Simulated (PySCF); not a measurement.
# C5H15GeN (SMILES CC(C)C[N](C)[GeH3]): what the fields show

```xyz
22

C    -1.4437    1.0280   -0.4163
C    -1.1108    0.2157    0.8278
C    -2.3691   -0.2334    1.5601
C    -0.2383   -0.9923    0.4919
N     1.0299   -0.6636   -0.1220
C     1.6680   -1.8026   -0.7373
Ge    2.1334    0.5482    0.7311
H    -2.0677    0.4353   -1.1062
H    -0.5322    1.3148   -0.9599
H    -2.0014    1.9423   -0.1612
H    -0.5419    0.8650    1.5219
H    -2.1282   -0.7821    2.4840
H    -2.9763   -0.8989    0.9238
H    -2.9987    0.6271    1.8334
H    -0.8020   -1.6321   -0.2158
H    -0.1084   -1.6080    1.4118
H     1.0097   -2.2332   -1.5137
H     1.9099   -2.6236   -0.0275
H     2.6049   -1.5058   -1.2325
H     2.3455    0.1918    2.2258
H     1.5355    1.9631    0.6426
H     3.4759    0.4918   -0.0169
```

Geometry: PBE0-D3(BJ)/def2-SVP.

Computed with PySCF 2.14.0, PBE0/def2-SVPD, SCF density, gas phase.

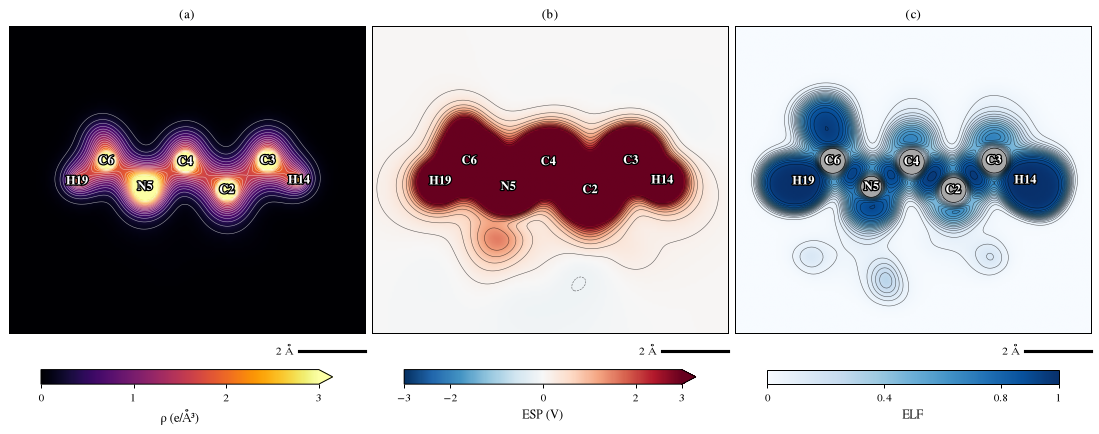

Figure 1. (a) total electron density; (b) molecular electrostatic potential; (c) ELF on the plane of atoms C2, C3 and H14. Grey discs cover the atomic cores in the ELF map.

> Describe what can be read from this map.

- The plane passes through C, N and H nuclei.
- C–N (1.44 Å): the density is about 1.9 e/Å³ at the midpoint; the ELF peaks at about 0.95 between the atoms, as expected for a covalent bond.
- C–C (1.52 Å): ρ at the midpoint is about 1.7 e/Å³; the ELF peaks at about 0.95 between the atoms, as expected for localised, covalent bonding.
- C–H (1.10 Å): ρ is about 1.9 e/Å³ halfway; the ELF climbs to about 1 towards the hydrogen, as it does in any bond to H; an ordinary covalent bond to hydrogen.
- The potential has no marked negative region in this plane.

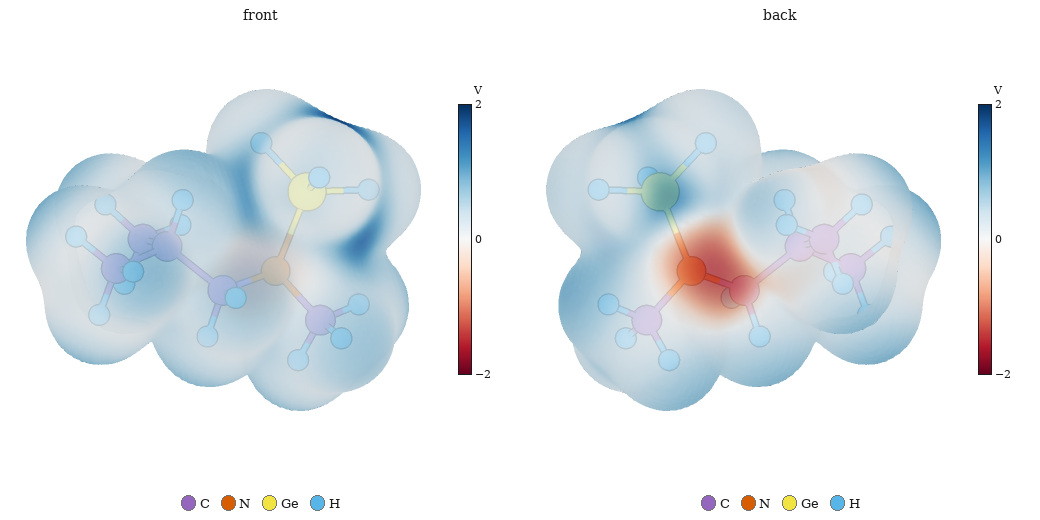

Figure 2. The electrostatic potential painted on the density surface at 0.004 e/bohr³, seen from the front and from behind; red is negative and blue positive.

> Describe the electrostatic potential map.

The most negative region (about −1.3 V, or −30 kcal/mol for a unit charge) lies over N5, the most positive (about +1.7 V, or +39 kcal/mol for a unit charge) over Ge7. N5 is a likely acceptor of a hydrogen bond.

> How polar is the molecule by this calculation?

Its dipole moment is 0.40 D.

Cost: the TDDFT PBE0/def2-SVPD run behind this (22 atoms in its input) took 3 min of wall time on one thread of Intel Xeon Platinum 8259CL, with a peak memory of 1.1 GiB. The host was shared with other jobs, which can slow a run.
